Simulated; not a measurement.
# Single-point calculation of AcAuSi

The run: single-point calculation of AcAuSi (P-6m2, 3 atoms in the cell). Method and program: DFT, PBEsol, plane waves, PAW.

The structure was built on a prototype by a generator; it need not be a known phase. The run did not end well. Figures and captions count atoms from 1; the log counts them from 0 in places.

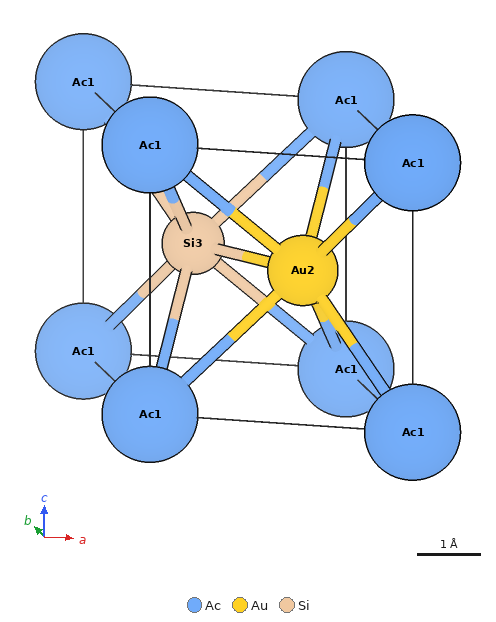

**Figure 1.** The structure as given in the input (ball-and-stick view of the cell of the calculation, seen slightly off an axis; atoms are numbered from 1 in the order of the input).

The input
```yaml
crystal:
  lattice:
    - [4.366309881996, 0.0, 0.0]
    - [-2.183154940998, 3.781335278604, 0.0]
    - [0.0, 0.0, 4.4377472136]
  atoms:
    - { symbol: Ac, position: [0.0, 0.0, 0.0] }
    - { symbol: Au, position: [0.6666666666667, 0.3333333333333, 0.5] }
    - { symbol: Si, position: [0.3333333333333, 0.6666666666667, 0.5] }
  symmetry: { detect: false }
basis:
  ecutwfc: 600
  ecutrho_ratio: 5
kpoints:
  mp_grid: { grid: [8, 8, 8] }
hamiltonian:
  xc: pbesol
scf:
  occupations: { method: gaussian, width: 0.05 }
output:
  forces: true
  stress: true
  write_density: true
  write_potential: true
  elf: true
  volumetric_format: npy
```

Launched with:
```bash
dft run input.yaml --threads 4 --pin off --max-ram 4096MiB --backend cpu --events-out ev --progress --plain --runs-dir out
```

What the program printed
```
Engine: dft, aarch64-unknown-linux-gnu
Pseudopotentials: kind: paw
Pseudopotential: Ac, paw, valence charge 21, recommended cutoff 590 eV (normal), Ac.paw
Pseudopotential: Au, paw, valence charge 19, recommended cutoff 420 eV (normal), Au.paw
Pseudopotential: Si, paw, valence charge 4, recommended cutoff 420 eV (normal), Si.paw
Functional definition: PBEsol
  exchange = pbesol_x
  correlation = pbesol_c
Crystal: 3 atoms, lattice volume = 73.269 Å³
Basis set: ecut = 600 eV, 2447 PW (Γ), exchange–correlation on 80×80×80 points (8 copies of the dense FFT grid, shifted against one another)
Bands: 27, of which v1, the nominal top of the filled ones, is band 22 counted from 1 (21 counted from 0)
Symmetry: 1 space group operations
k-points: 260 of 512 (time reversal used)
Non-local potential: Ac, projectors of the file, l = 0: 3, l = 1: 3, l = 2: 3, l = 3: 3
Non-local potential: Au, projectors of the file, l = 0: 3, l = 1: 2, l = 2: 2, l = 3: 1
Non-local potential: Si, projectors of the file, l = 0: 2, l = 1: 2, l = 2: 2
PAW form: soft (Blöchl's): semilocal exchange-correlation on the pseudo side does not see the compensation charge
PAW frozen core: Ac, regenerated for the run's functional, and the local potential with it (the file was generated under x = pbe(κ = 0.804, μ = 0.2195149727645171), c = pbe(β = 0.06672455060314922))
PAW frozen core: Au, regenerated for the run's functional, and the local potential with it (the file was generated under x = pbe(κ = 0.804, μ = 0.2195149727645171), c = pbe(β = 0.06672455060314922))
PAW frozen core: Si, regenerated for the run's functional, and the local potential with it (the file was generated under x = pbe(κ = 0.804, μ = 0.2195149727645171), c = pbe(β = 0.06672455060314922))
PAW one-centre angular grid: Ac, 590 points (default); XC on 64 Gauss nodes
PAW one-centre angular grid: Au, 590 points (default); XC on 64 Gauss nodes
PAW one-centre angular grid: Si, 110 points (default); XC on 64 Gauss nodes
Initial density: superposition of atomic densities (chi_scale 0.1, normalization cell, long waves kept (reshape's long-wave potential 0.00 eV rms))
Initial wavefunctions: pseudopotential atomic-orbital guess
Functional: x = pbesol(κ = 0.804, μ = 0.12345679012345678), c = pbesol(β = 0.046)
SCF iter   1: F=—  HF=-29507.914415 eV  |F-HF|=—  |Δ(HF+E_count)|=         —  Δρ=3.36e-1  dr2=1.80e2  ethr=3.10e-3  ⟨swp⟩=11.6  Hψ=45486  notcnv=0
preconditioner: auto → Kerker (q_TF=auto, 2.506 Å⁻¹)  [metal: Δε(μ)=0.003 eV  Ē_g=7.886 eV  σ=0.050 eV  W_gap=0.03  n_scr=20 (ndim 8)  ℏωp=21.3 eV  f_vac=0.000  D(μ)=5.19/eV (n_scr^D=58)]
SCF iter   2: F=—  HF=-29492.546703 eV  |F-HF|=—  |Δ(HF+E_count)|=    1.54e1  Δρ=1.06e-1  dr2=1.78e1  ethr=3.10e-3  ⟨swp⟩=5.4  Hψ=21490  notcnv=0  defer=54
SCF iter   3: F=—  HF=-29490.179010 eV  |F-HF|=—  |Δ(HF+E_count)|=    2.37e0  Δρ=4.01e-2  dr2=3.10e0  ethr=3.10e-3  ⟨swp⟩=4.0  Hψ=13991  notcnv=0  defer=169
SCF iter   4: F=—  HF=-29489.526491 eV  |F-HF|=—  |Δ(HF+E_count)|=   6.53e-1  Δρ=1.13e-2  dr2=3.10e-1  ethr=3.10e-3  ⟨swp⟩=3.8  Hψ=13678  notcnv=0  defer=177
SCF iter   5: F=—  HF=-29489.448681 eV  |F-HF|=—  |Δ(HF+E_count)|=   7.78e-2  Δρ=5.28e-3  dr2=6.43e-2  ethr=7.05e-4  ⟨swp⟩=3.6  Hψ=10488  notcnv=0  defer=188
SCF iter   6: F=—  HF=-29489.434817 eV  |F-HF|=—  |Δ(HF+E_count)|=   1.39e-2  Δρ=2.19e-3  dr2=9.81e-3  ethr=1.46e-4  ⟨swp⟩=3.6  Hψ=11697  notcnv=0  defer=170
SCF iter   7: F=—  HF=-29489.432660 eV  |F-HF|=—  |Δ(HF+E_count)|=   2.16e-3  Δρ=5.43e-4  dr2=5.99e-4  ethr=2.23e-5  ⟨swp⟩=2.0  Hψ=9259  notcnv=0  defer=168
SCF iter   8: F=—  HF=-29489.432524 eV  |F-HF|=—  |Δ(HF+E_count)|=   1.36e-4  Δρ=1.99e-4  dr2=7.59e-5  ethr=1.36e-6  ⟨swp⟩=2.1  Hψ=8793  notcnv=0  defer=167
SCF iter   9: F=—  HF=-29489.432508 eV  |F-HF|=—  |Δ(HF+E_count)|=   1.60e-5  Δρ=8.72e-5  dr2=1.49e-5  ethr=1.72e-7  ⟨swp⟩=2.1  Hψ=9020  notcnv=0  defer=167
```

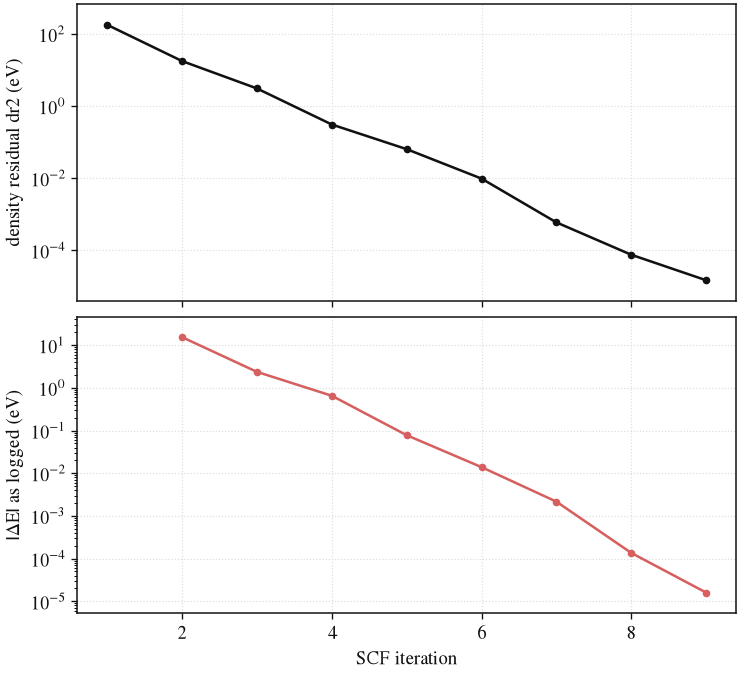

**Figure 2.** Convergence of the self-consistent field: density residual dr2 and size of the energy change against the SCF iteration. The run ended after 9 iterations.

What the run reported

- outcome: stopped at the time limit
- space group (tolerance 0.01 Å): P-6m2 (187)
- hardware: 4 threads of Arm Neoverse N1, 16 GiB of memory available, shared host
- wall time: 59 s (CPU time 3.9 min)
- peak memory: 1 GiB

Settings chosen away from the usual ones: crystal.symmetry = {"detect": false}. The run was cut off by its time limit, so the output is incomplete. Warnings of the run: Warning: RAYON_NUM_THREADS=4 ignored (pool sized by the plan → 4); use --threads N.
